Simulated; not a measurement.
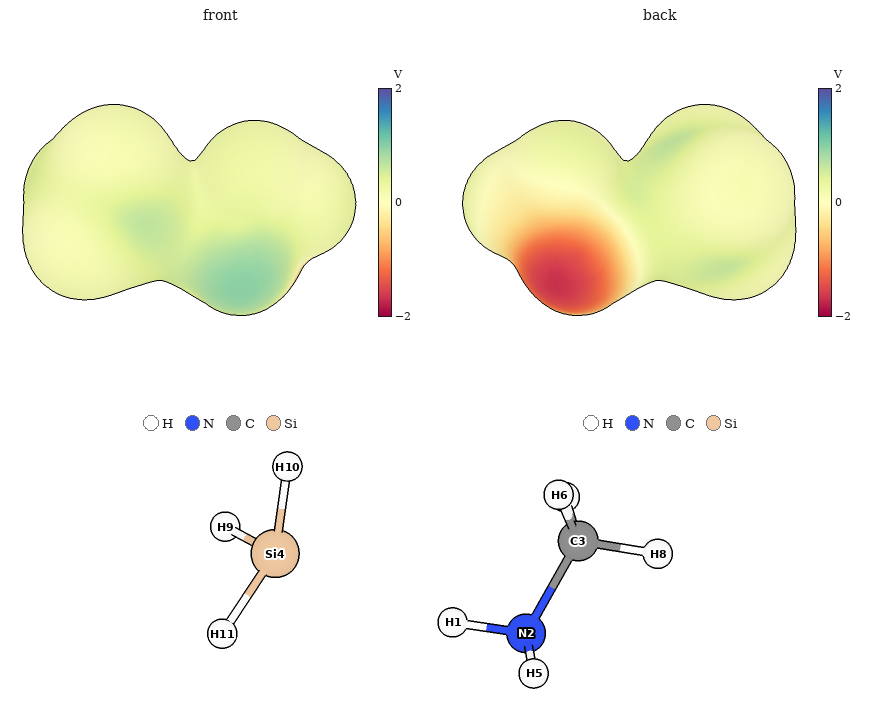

The picture shows: CH5N···H3Si (doublet). The molecular electrostatic potential painted on the density surface at 0.001 e/bohr³, seen from the front and from behind; red is negative and blue positive. The bare structure is drawn below in the same view.

These are results of UKS B3LYP/def2-SVP, not measurements.

The calculation's input:

```
crystal:
  periodic: [false, false, false]
  atoms:
    - { symbol: H, position_ang: [-0.1141, -0.6435, -0.1688] }
    - { symbol: "N", position_ang: [1.1904, -0.4627, -0.4151] }
    - { symbol: C, position_ang: [1.4652, 0.944, -0.3312] }
    - { symbol: Si, position_ang: [-1.9235, -0.7069, 0.3066] }
    - { symbol: H, position_ang: [1.6369, -0.9534, 0.3572] }
    - { symbol: H, position_ang: [1.2725, 1.3976, 0.6524] }
    - { symbol: H, position_ang: [0.8695, 1.466, -1.0813] }
    - { symbol: H, position_ang: [2.5213, 1.1023, -0.5693] }
    - { symbol: H, position_ang: [-2.6751, -0.5895, -0.932] }
    - { symbol: H, position_ang: [-2.1289, 0.428, 1.1989] }
    - { symbol: H, position_ang: [-2.1143, -1.9819, 0.9827] }
magnetization:
  spin_polarized: true
  initial_magnetization: 1
basis:
  gaussian: { orbitals: def2-SVP }
hamiltonian:
  xc: b3lyp
relax:
  f_tol: 0.15
  max_steps: 25
  restrain:
    - { distance: [0, 3], at: 2.72, k: 30.0 }
    - { distance: [1, 0], at: 1.02, k: 30.0 }
output:
  orbitals: {}
```

Run with:

```sh
dft run input.yaml --threads 2 --pin off --max-ram 3072MiB --backend cpu --events-out ev --progress --plain --runs-dir out
```

The fields are those of the relaxed geometry.

Question: Which sites attract a positive test charge, and which a negative one?

Answer: A positive charge is drawn to the negative regions and a negative charge to the positive ones. The most negative region (about −1.6 V) lies over N2, the most positive (about +1.0 V) over H5. N2 is a likely acceptor of a hydrogen bond.

Timing: the B3LYP/def2-SVP relaxation behind this (11 atoms in its input) took 20 s on 2 threads of Arm Neoverse V1, with a peak memory of 0.21 GiB. The host was shared, so the time is rough. The program was a development build.
